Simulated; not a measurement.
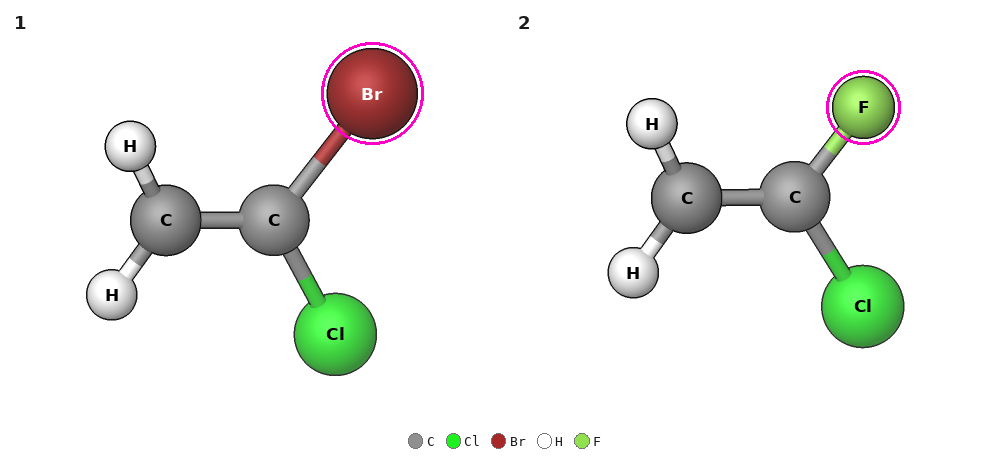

2 molecules with one skeleton, seen from the same side and at one scale; the atom that differs is circled. Charge 0, singlet. Computed geometries: PBE0-D4/def2-TZVP optimisations, one conformation each. Properties computed with an electronic-structure code.

One atom differs, called X below: Br in panel 1, F in panel 2. Their formulas are C2H2BrCl (`C=C(Cl)Br`), C2H2ClF (`C=C(F)Cl`).

In which is the harmonic zero-point energy higher (PBE0-D4/def2-TZVP)?

Answer. In panel 2 (X = F).

In which is the HOMO–LUMO gap larger (PBE0-D4/def2-QZVPP)?

Answer. In panel 2 (X = F).

Give the values. With PBE0-D4/def2-TZVP: length of X–C (Å), angle Cl–C–X (°), dipole moment (D), harmonic zero-point energy (kJ/mol). With PBE0-D4/def2-QZVPP: HOMO energy (Kohn–Sham orbital) (eV), HOMO–LUMO gap (eV).

```json
{"quantity": "length of X–C (Å)", "1 (Br)": "1.881", "2 (F)": "1.324", "2 − 1": "−0.557"}
{"quantity": "angle Cl–C–X (°)", "1 (Br)": "114.7", "2 (F)": "111.8", "2 − 1": "−2.9"}
{"quantity": "HOMO energy (Kohn–Sham orbital) (eV)", "1 (Br)": "−7.54", "2 (F)": "−7.69", "2 − 1": "−0.15"}
{"quantity": "HOMO–LUMO gap (eV)", "1 (Br)": "6.80", "2 (F)": "7.48", "2 − 1": "+0.68"}
{"quantity": "dipole moment (D)", "1 (Br)": "1.27", "2 (F)": "1.23", "2 − 1": "−0.04"}
{"quantity": "harmonic zero-point energy (kJ/mol)", "1 (Br)": "87.3", "2 (F)": "92.7", "2 − 1": "+5.4"}
```

Wall-clock times with 6 atoms in the input: PBE0-D4/def2-QZVPP single point (2 runs), 4.5 to 10 s each; PBE0-D4/def2-TZVP relaxation (2 runs), 13 to 24 s each; PBE0-D4/def2-TZVP vibrational analysis (2 runs), 54 to 73 s each. They ran on 2 threads (processor not recorded). The times give a sense of scale, and aren't a controlled comparison. The program was a development build.
